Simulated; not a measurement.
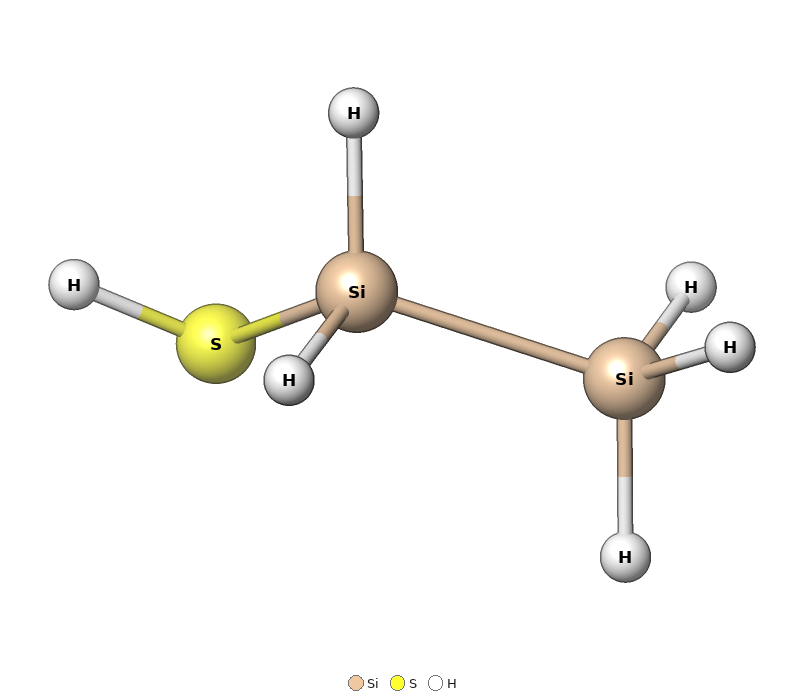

Starting geometry of the run.

Input:

```yaml
crystal:
  periodic: [false, false, false]
  atoms:
    - {symbol: Si, position_ang: [-0.203179, 1.202800, -0.951026]}
    - {symbol: Si, position_ang: [0.424924, -0.718190, 0.224800]}
    - {symbol: S, position_ang: [-0.912635, -0.861458, 1.893434]}
    - {symbol: H, position_ang: [-1.613060, 1.082919, -1.406503]}
    - {symbol: H, position_ang: [0.678622, 1.368005, -2.137425]}
    - {symbol: H, position_ang: [-0.072753, 2.398961, -0.078265]}
    - {symbol: H, position_ang: [0.319602, -1.922626, -0.642968]}
    - {symbol: H, position_ang: [1.835838, -0.612798, 0.686249]}
    - {symbol: H, position_ang: [-0.368961, -1.984013, 2.394504]}
basis:
  gaussian: {orbitals: "6-31G*"}
hamiltonian: {xc: {name: PBE}}
md: {timestep: 1 fs, n_steps: 30, ensemble: nvt_nose_hoover, temperature: 1000, initial_velocities: maxwell_boltzmann, seed: 406}
```

It was started with:

```sh
dft run in.yaml --threads 2 --pin off --events-out ev --progress --plain --max-ram 4352MiB
```

What the program printed (its end):

```
mean field -26673.47635828 eV, -980.2321762350 hartree, gradient 2.4e-5 eV, S^2 0.000000; 1 other end points of the search recorded, 0 dependent functions left out
the calculation of the forces begins
reference -26673.47639909 eV, -980.2321777350 hartree; 25, 25 occupied and 44, 44 virtual orbitals, 894 factors
md step    30: t =    30.00 fs  T =   417.1 K  F+E_penalty+E_count = -26673.47635828 eV  E_kin = 0.377399 eV  conserved = -26673.11188608 eV  (24 SCF iters)
Total energy: -26673.47639909 eV, -980.2321777350 hartree
Atom 0 at    -0.155594     1.316115    -1.071135 Å, force     0.407295    -1.391810     0.446900 eV/Å
Atom 1 at     0.436421    -0.739640     0.153158 Å, force    -1.073316     1.326296     0.685706 eV/Å
Atom 2 at    -0.991846    -0.977416     2.064685 Å, force     2.175870     0.093183    -1.100409 eV/Å
Atom 3 at    -1.396970     1.034660    -1.840474 Å, force    -0.532972     0.277221     0.286790 eV/Å
Atom 4 at     0.766145     1.650163    -2.194190 Å, force     0.438048     0.077984     0.095281 eV/Å
Atom 5 at    -0.091594     2.304161     0.045532 Å, force    -0.336829     0.371416    -0.199302 eV/Å
Atom 6 at     0.329484    -1.914604    -0.729808 Å, force     0.042733    -0.509906    -0.107504 eV/Å
Atom 7 at     1.857789    -0.505162     0.618133 Å, force    -0.218678    -0.298686     0.141674 eV/Å
Atom 8 at     0.187641    -1.110200     2.812265 Å, force    -0.902152     0.054302    -0.249137 eV/Å
Dipole moment:     0.300716     0.075160    -0.150572 e Å
```

The calculation finished and met its thresholds.

The run behind this (9 atoms in its input) took 36 s (wall time) on 2 threads of Arm Neoverse V1. The host was shared, and the program was a development build.
